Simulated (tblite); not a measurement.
**C4H6FO2Si: geometry relaxation (part 1 of 2)**

The run: geometry relaxation of C4H6FO2Si, multiplicity 2. Method and program: GFN2-xTB geometry optimisation, gas phase (tblite 0.8.0).

It belongs to a series of runs on one base structure; here: H removed from acyl C.

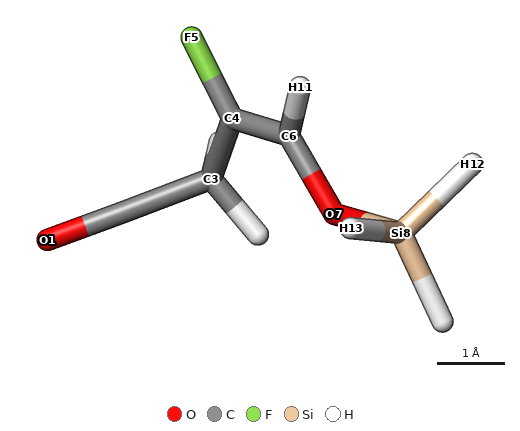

**Figure 1.** The starting structure (stick view, seen at a tilt; atoms are numbered from 1 in the order of the input). Bond lengths as drawn: C–C 1.34 to 1.49 Å, C–F 1.37 Å, C–H 1.08 to 1.10 Å, C–O 1.19 to 1.37 Å, H–Si 1.48 to 1.50 Å and O–Si 1.66 Å.

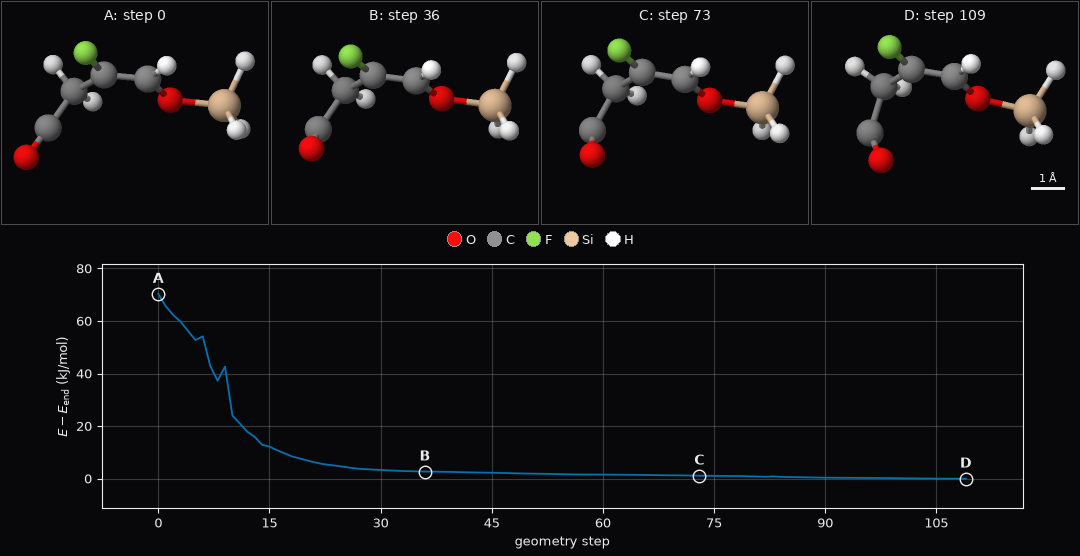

**Figure 2.** Frames of the relaxation (ball-and-stick view, seen at a tilt) above the curves, on which the letters mark them (steps are counted from 0).

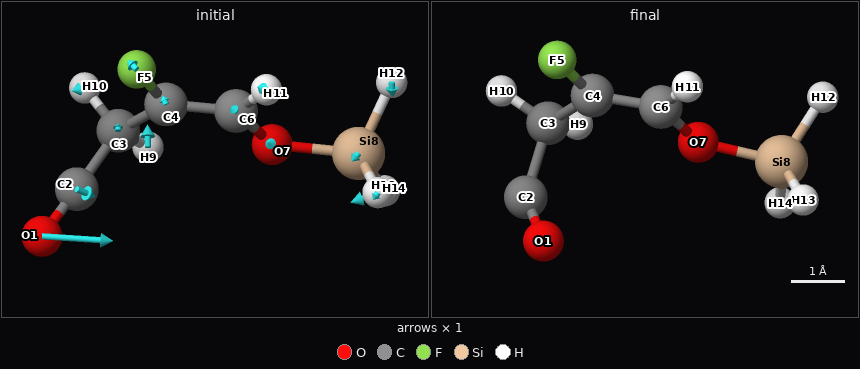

**Figure 3.** Before (left) and after (right) the relaxation, at one scale (ball-and-stick view, seen at a tilt). The teal arrows give the displacements, at true length. O1 moves most after the best rigid fit: 1.37 Å. By element the largest moves are O 1.37 Å, H 0.70 Å, C 0.50 Å, F 0.28 Å, Si 0.21 Å. Distances before and after: C2–C3 1.452 → 1.497 Å, Si8–H12 1.497 → 1.465 Å, C6–O7 1.371 → 1.341 Å, Si8–H14 1.482 → 1.452 Å. Among the angles that change: O1–C2–C3 179.0° → 134.1°, O7–Si8–H14 109.5° → 98.0°, C6–O7–Si8 120.3° → 131.4°. Over 109 geometry steps the energy falls by 70.3 kJ/mol. Largest force component: 1.2 eV/Å at the start, 0.009 eV/Å at the end. (Atoms are counted from 1 in the order of the input.)

These pictures come from the run below.

**Input**
```
{"job": {"kind": "relax", "xc": "GFN2-xTB", "basis": "xTB"}, "charge": 0, "multiplicity": 2}
O      3.583500     1.105000     0.999800
C      2.800700     0.637000     0.237600
C      1.862700     0.050500    -0.703200
C      0.946500    -0.904000    -0.015200
F      1.473900    -2.089600     0.415300
C     -0.365200    -0.720300     0.210400
O     -1.021700     0.420300    -0.174500
Si    -2.636200     0.617400     0.170800
H      1.296100     0.851800    -1.197100
H      2.390000    -0.481100    -1.491200
H     -0.951800    -1.478300     0.716500
H     -3.417400    -0.484100    -0.474500
H     -2.861000     0.554900     1.643900
H     -3.100900     1.920000    -0.360600
```

The first line tells a small driver script what to run in tblite; the rest is the geometry in Å.

Launch command:
```bash
OMP_NUM_THREADS=1 python <driver script> task.json out
```

**Log**
```
step      E/eV     max force
  0    -711.11706    1.230
  1    -711.16544    1.302
  2    -711.19970    0.837
  3    -711.22633    0.582
  4    -711.26254    0.830
  5    -711.29891    1.121
  6    -711.28429    3.725
  7    -711.40058    1.025
  8    -711.45916    0.954
  9    -711.40344    4.529
 10    -711.59654    0.839
 11    -711.62805    0.503
 12    -711.66039    1.242
 13    -711.68033    0.640
 14    -711.71179    0.369
 15    -711.71902    0.336
 16    -711.73305    0.285
 17    -711.74502    0.327
 18    -711.75743    0.327
 19    -711.76527    0.230
 20    -711.77299    0.216
 21    -711.78054    0.207
 22    -711.78692    0.177
 23    -711.79117    0.157
 24    -711.79460    0.154
 25    -711.79862    0.185
 26    -711.80297    0.185
 27    -711.80628    0.140
 28    -711.80827    0.142
 29    -711.80977    0.101
 30    -711.81125    0.130
 31    -711.81280    0.153
 32    -711.81422    0.135
 33    -711.81540    0.188
 34    -711.81632    0.102
 35    -711.81705    0.075
 36    -711.81753    0.059
 37    -711.81788    0.069
 38    -711.81824    0.062
 39    -711.81872    0.073
 40    -711.81934    0.082
 41    -711.82004    0.099
 42    -711.82071    0.125
 43    -711.82130    0.103
 44    -711.82179    0.049
 45    -711.82226    0.050
 46    -711.82280    0.089
 47    -711.82351    0.134
 48    -711.82435    0.132
 49    -711.82509    0.080
 50    -711.82561    0.059
 51    -711.82600    0.058
 52    -711.82644    0.070
 53    -711.82699    0.087
 54    -711.82763    0.087
 55    -711.82823    0.059
 56    -711.82870    0.060
 57    -711.82905    0.043
 58    -711.82926    0.051
 59    -711.82941    0.048
 60    -711.82957    0.037
 61    -711.82977    0.043
 62    -711.82997    0.034
 63    -711.83016    0.043
 64    -711.83038    0.046
 65    -711.83070    0.042
 66    -711.83116    0.055
 67    -711.83167    0.057
 68    -711.83208    0.050
 69    -711.83237    0.051
 70    -711.83261    0.117
 71    -711.83291    0.068
 72    -711.83329    0.055
 73    -711.83382    0.129
 74    -711.83400    0.074
 75    -711.83449    0.045
 76    -711.83499    0.052
 77    -711.83521    0.033
 78    -711.83538    0.100
 79    -711.83573    0.049
 80    -711.83647    0.047
 81    -711.83727    0.042
 82    -711.83798    0.059
 83    -711.83651    0.587
 84    -711.83881    0.179
 85    -711.83917    0.079
 86    -711.83964    0.199
 87    -711.84007    0.057
 88    -711.84073    0.075
 89    -711.84138    0.130
 90    -711.84178    0.083
 91    -711.84198    0.048
 92    -711.84219    0.042
 93    -711.84234    0.058
 94    -711.84250    0.053
 95    -711.84268    0.031
 96    -711.84285    0.030
 97    -711.84302    0.034
 98    -711.84323    0.045
 99    -711.84351    0.052
100    -711.84387    0.038
101    -711.84427    0.081
102    -711.84439    0.116
103    -711.84483    0.079
104    -711.84505    0.050
105    -711.84548    0.027
106    -711.84556    0.025
107    -711.84559    0.012
108    -711.84560    0.010
109    -711.84562    0.010
```

**Trajectory as extended XYZ (Å, eV, eV/Å), 16 of the 110 frames kept, from step=0 to step=109**
```
14
Properties=species:S:1:pos:R:3:forces:R:3 step=0 energy=-711.11706
O     3.5835    1.1050    0.9998   -0.0100  -0.0410   0.2750
C     2.8007    0.6370    0.2376   -0.4890  -0.3000  -0.9650
C     1.8627    0.0505   -0.7032    0.7880   0.5900   0.5520
C     0.9465   -0.9040   -0.0152   -1.1630  -0.3300   0.2250
F     1.4739   -2.0896    0.4153    0.1080   0.4410  -0.2020
C    -0.3652   -0.7203    0.2104    0.1110   0.3850  -0.1300
O    -1.0217    0.4203   -0.1745   -0.3360  -0.4860   0.3210
Si   -2.6362    0.6174    0.1708   -0.4940   0.0160   0.0360
H     1.2961    0.8518   -1.1971   -0.1660  -0.1120   0.2130
H     2.3900   -0.4811   -1.4912    0.4120  -0.1450  -0.1810
H    -0.9518   -1.4783    0.7165    0.1620   0.0980   0.0170
H    -3.4174   -0.4841   -0.4745    0.3470   0.3270   0.2160
H    -2.8610    0.5549    1.6439    0.1740  -0.0140  -0.4590
H    -3.1009    1.9200   -0.3606    0.5550  -0.4290   0.0810
14
Properties=species:S:1:pos:R:3:forces:R:3 step=7 energy=-711.40058
O     3.5181    1.0451    1.0538   -0.7700  -0.6760   0.0020
C     2.8687    0.7020    0.1127    0.5890   0.7110  -0.3600
C     1.8659    0.0369   -0.7032    0.2870   0.4680   0.3040
C     0.8901   -0.8848   -0.0583   -0.0970  -0.3030   0.4640
F     1.4773   -2.0269    0.3902   -0.1400  -0.1560   0.0500
C    -0.4024   -0.6997    0.2267    0.0950  -0.2210   0.0490
O    -1.1080    0.3905   -0.1404    0.5420  -0.0840  -0.1000
Si   -2.6910    0.6038    0.1858   -0.0170   0.0280  -0.0480
H     1.2731    0.8327   -1.1475   -0.0490   0.1920  -0.3160
H     2.4498   -0.4799   -1.4708   -0.1520  -0.1180  -0.1460
H    -0.9425   -1.4858    0.7544    0.1700   0.1740  -0.0590
H    -3.3945   -0.4761   -0.4613   -0.3500  -0.3100  -0.1490
H    -2.8409    0.5479    1.6165   -0.1830  -0.0160   0.4840
H    -2.9645    1.8938   -0.3807    0.0750   0.3090  -0.1750
14
Properties=species:S:1:pos:R:3:forces:R:3 step=15 energy=-711.71902
O     3.3574    0.8928    1.1104   -0.0500  -0.0910   0.2500
C     2.9336    0.8251    0.0086   -0.1400  -0.0810  -0.0740
C     1.8660    0.0822   -0.7144   -0.0450  -0.0480  -0.0510
C     0.9444   -0.8488    0.0277   -0.0990   0.0110  -0.1530
F     1.4767   -2.0451    0.4017    0.1670   0.2910   0.0170
C    -0.3635   -0.7026    0.2436    0.0100   0.0220   0.1200
O    -1.0871    0.3676   -0.1265    0.1390   0.0630   0.0160
Si   -2.6847    0.5919    0.1877    0.0830   0.0020  -0.0090
H     1.2629    0.8439   -1.2136   -0.1120  -0.0550  -0.0200
H     2.3945   -0.4866   -1.4830    0.0330  -0.0640  -0.1000
H    -0.9060   -1.4824    0.7625    0.1120  -0.1080   0.0100
H    -3.4444   -0.4814   -0.4491   -0.0640  -0.0210  -0.0180
H    -2.8852    0.5457    1.6324   -0.0660   0.0140   0.0640
H    -2.8653    1.8972   -0.4100    0.0340   0.0630  -0.0510
14
Properties=species:S:1:pos:R:3:forces:R:3 step=22 energy=-711.78692
O     3.2113    0.7709    1.1632    0.0240  -0.0050   0.1220
C     2.8807    0.8039    0.0280   -0.1270   0.0250  -0.0690
C     1.8427    0.0965   -0.7802   -0.1210  -0.1280   0.0210
C     0.9623   -0.8334   -0.0097    0.0130   0.0200   0.0640
F     1.5965   -1.9480    0.4381   -0.0790   0.0070  -0.0640
C    -0.3314   -0.6998    0.2818    0.0150  -0.0810  -0.0050
O    -1.0669    0.3679   -0.0784   -0.0220  -0.1600  -0.0040
Si   -2.6721    0.6035    0.1904    0.0590  -0.0290   0.0230
H     1.2107    0.8353   -1.2744    0.1020   0.0400  -0.0530
H     2.3841   -0.4912   -1.5265    0.0600   0.1220  -0.1040
H    -0.8340   -1.5107    0.7955    0.0170   0.0940   0.1070
H    -3.4638   -0.4608   -0.4408    0.0670   0.0720  -0.0090
H    -2.9314    0.5593    1.6326   -0.0060   0.0560  -0.0550
H    -2.7894    1.9061   -0.4417   -0.0010  -0.0320   0.0260
14
Properties=species:S:1:pos:R:3:forces:R:3 step=29 energy=-711.80977
O     3.1462    0.7254    1.1855   -0.0180   0.0130   0.0070
C     2.8218    0.8025    0.0495    0.0270   0.0370   0.0360
C     1.8273    0.0942   -0.8090   -0.0760  -0.0290   0.0120
C     0.9623   -0.8491   -0.0343    0.0350  -0.0280  -0.0230
F     1.6250   -1.9372    0.4319   -0.0050  -0.0640  -0.0580
C    -0.3227   -0.7270    0.3021    0.0670   0.0410  -0.0040
O    -1.0676    0.3243   -0.0792   -0.0190  -0.0290   0.0210
Si   -2.6586    0.6064    0.1947   -0.0170  -0.0120  -0.0190
H     1.2172    0.8451   -1.3111   -0.0750  -0.0110   0.0140
H     2.4064   -0.4414   -1.5682   -0.0150  -0.0180   0.0500
H    -0.8031   -1.5041    0.8865    0.0700   0.0730  -0.0070
H    -3.4505   -0.4396   -0.4562   -0.0190   0.0080   0.0060
H    -2.9485    0.5941    1.6312    0.0260   0.0210  -0.0530
H    -2.7559    1.9060   -0.4455    0.0200  -0.0040   0.0180
14
Properties=species:S:1:pos:R:3:forces:R:3 step=36 energy=-711.81753
O     3.1104    0.7154    1.1995   -0.0310   0.0190  -0.0440
C     2.7881    0.8120    0.0644    0.0140   0.0300   0.0330
C     1.8156    0.0948   -0.8172    0.0000   0.0030   0.0030
C     0.9698   -0.8638   -0.0510    0.0060  -0.0190   0.0060
F     1.6342   -1.9591    0.3937    0.0180  -0.0360  -0.0080
C    -0.3042   -0.7279    0.3163   -0.0050  -0.0060   0.0140
O    -1.0633    0.3072   -0.0763    0.0170   0.0450   0.0170
Si   -2.6527    0.6027    0.1842   -0.0130   0.0210   0.0020
H     1.1855    0.8346   -1.3119   -0.0030  -0.0120  -0.0070
H     2.4147   -0.4261   -1.5693   -0.0030   0.0110  -0.0060
H    -0.7628   -1.4854    0.9361   -0.0350  -0.0470   0.0100
H    -3.4609   -0.4330   -0.4645    0.0120   0.0220   0.0160
H    -2.9460    0.6184    1.6182    0.0090  -0.0160  -0.0160
H    -2.7290    1.9096   -0.4445    0.0150  -0.0140  -0.0190
```

The GFN2-xTB geometry optimisation behind this (14 atoms in its input) took 0.57 s (wall time) on one thread of Arm Neoverse V2, with a peak memory of 0.18 GiB. The host was shared with other jobs, which can slow a run.
